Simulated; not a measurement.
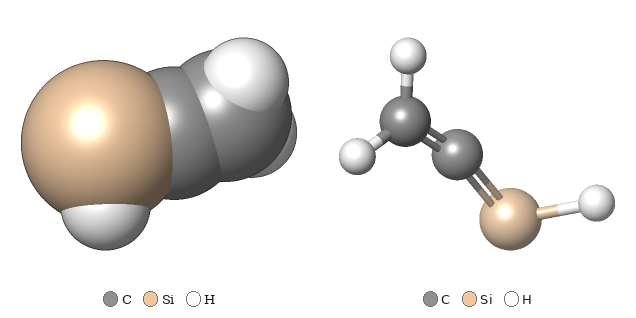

Both panels show the same species.

State: neutral, doublet. Computed geometry: PBE0-D4/def2-TZVP optimisation. No frequency run is at hand to confirm it as a minimum.

Which formula does it have?

C2H3Si, 6 atoms: 2 carbon, 3 hydrogen and 1 silicon.

Give a SMILES string for it.

C=C=[SiH]

Count the bonded pairs by element.

2 C–H, 1 C–C, 1 C–Si, 1 Si–H.

The parts below concern this one geometry. Atoms keep their numbers from picture to picture.

### Geometry

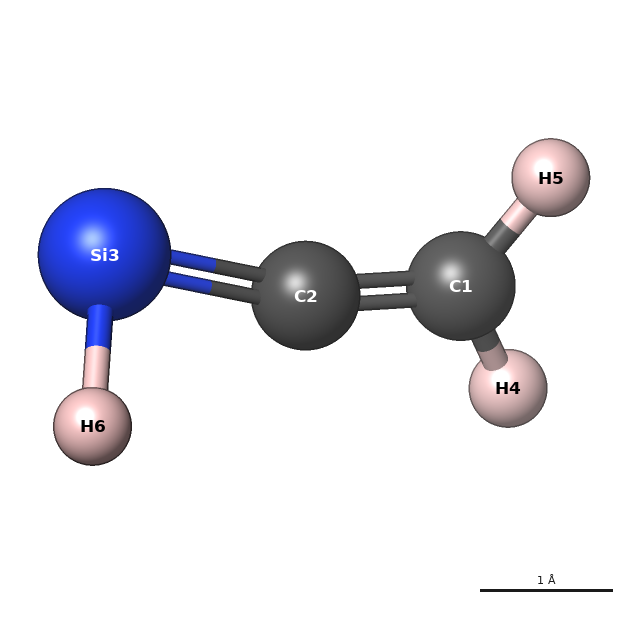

Atoms carry their numbers in the input. No frequency run is at hand to confirm it as a minimum.

What are the angles C2–C1–H4, C2–C1–H5, H4–C1–H5, C1–C2–Si3, C2–Si3–H6?

```json
{"angle": "C2–C1–H4", "degrees": "121.3"}
{"angle": "C2–C1–H5", "degrees": "122.4"}
{"angle": "H4–C1–H5", "degrees": "116.4"}
{"angle": "C1–C2–Si3", "degrees": "166.2"}
{"angle": "C2–Si3–H6", "degrees": "97.8"}
```

### Electronic properties

No frequency run is at hand to confirm it as a minimum. Method: UKS PBE0-D4/def2-TZVPP.

Predict the main results.

- HOMO energy (Kohn–Sham orbital): −6.37 eV
- ⟨S²⟩ of the determinant: 0.810

### Dipole moment

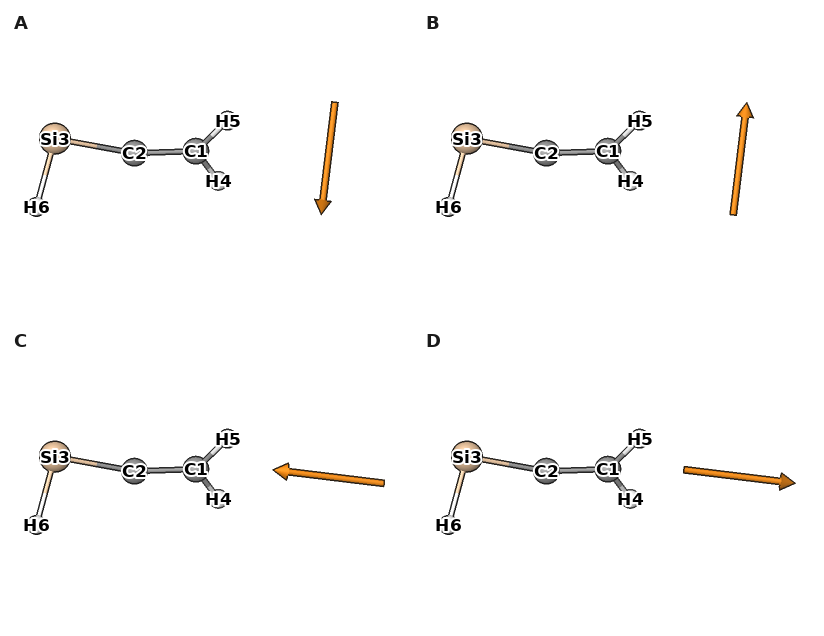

The same molecule four times, each with an arrow. No frequency run is at hand to confirm it as a minimum. Method: UKS PBE0-D4/def2-TZVP.

Which arrow points along the dipole moment, from the negative to the positive end?

D. The dipole moment is 1.29 D; it points from the side of H6 to the side of H4 (the outermost atoms at the two ends).

### Charges

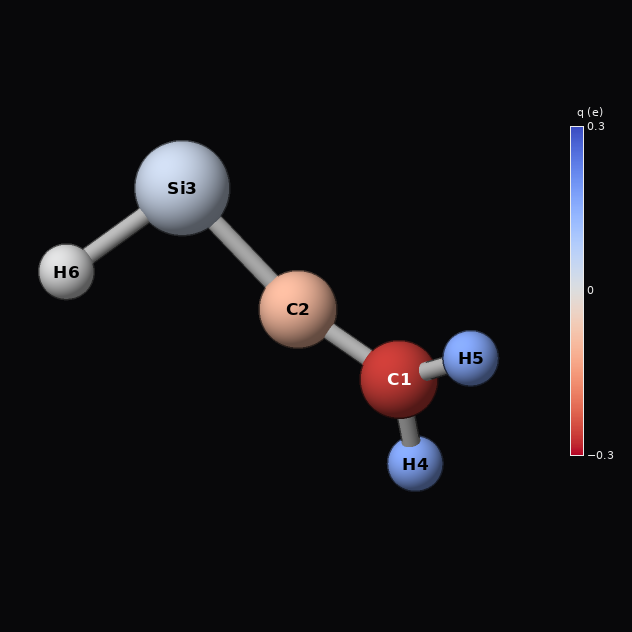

Atoms are coloured by their Mulliken charges. No frequency run is at hand to confirm it as a minimum. Properties computed with UKS PBE0-D4/def2-TZVP.

Which atom carries the highest charge (most positive or least negative)?

H4, H5 (0.16 e).

And the lowest?

C1 (−0.26 e).

Give the Mulliken charges atom by atom.

```
atom  value (e)
  C1      −0.26
  C2      −0.10
 Si3       0.04
  H4       0.16
  H5       0.16
  H6       0.00
```

Mulliken values depend strongly on the basis set and can even reverse the polarity of a bond.

Wall times with 6 atoms in the input: PBE0-D4/def2-TZVPP, 2.7 s; PBE0-D4/def2-TZVP relaxation, 35 s. They ran on 2 threads of Arm Neoverse V2. Launch command: `dft run in.yaml --threads 2 --pin off --events-out ev --progress --plain --max-ram 4352MiB`. This isn't a like-for-like benchmark. The hosts were shared, and the program was a development build.
